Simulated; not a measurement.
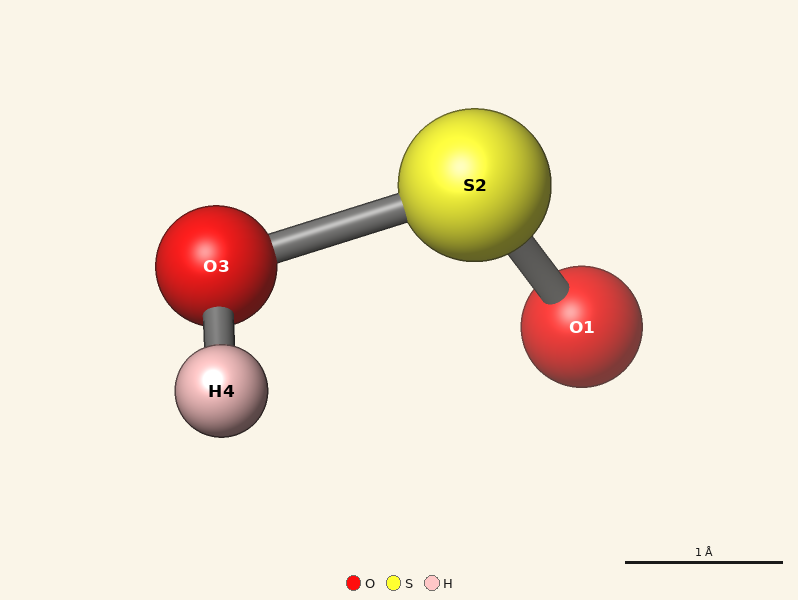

Orthographic view. Depth is shown by fading: the farther an atom, the more it takes the colour of the background. State: charge −1, singlet. Computed geometry: PBE0-D4/def2-TZVPD optimisation. No frequency run is at hand to confirm it as a minimum.

Write a MOL file (V2000) with the atoms in numerical order, bonds sorted by atom number with the orders drawn, and coordinates in the frame of the picture: x right, y up, z towards the viewer, origin at the mean position.

```
HO2S
                    3D

  4  3  0  0  0  0  0  0  0  0999 V2000
    1.3300   -0.2200   -0.9600 O   0  0  0  0  0  0  0  0  0  0  0  0
    0.6500    0.6900    0.0700 S   0  0  0  0  0  0  0  0  0  0  0  0
   -1.0100    0.1700    0.1800 O   0  0  0  0  0  0  0  0  0  0  0  0
   -0.9700   -0.6300    0.7100 H   0  0  0  0  0  0  0  0  0  0  0  0
  1  2  1  0
  2  3  1  0
  3  4  1  0
M  CHG  1   1  -1
M  END
```

The PBE0-D4/def2-TZVPD relaxation behind this (4 atoms in its input) needed 12 s on 2 threads of Arm Neoverse V1. Launch command: `dft run in.yaml --threads 2 --pin off --events-out ev --progress --plain --max-ram 4352MiB`. The host was shared, so the time is rough. The program was a development build.
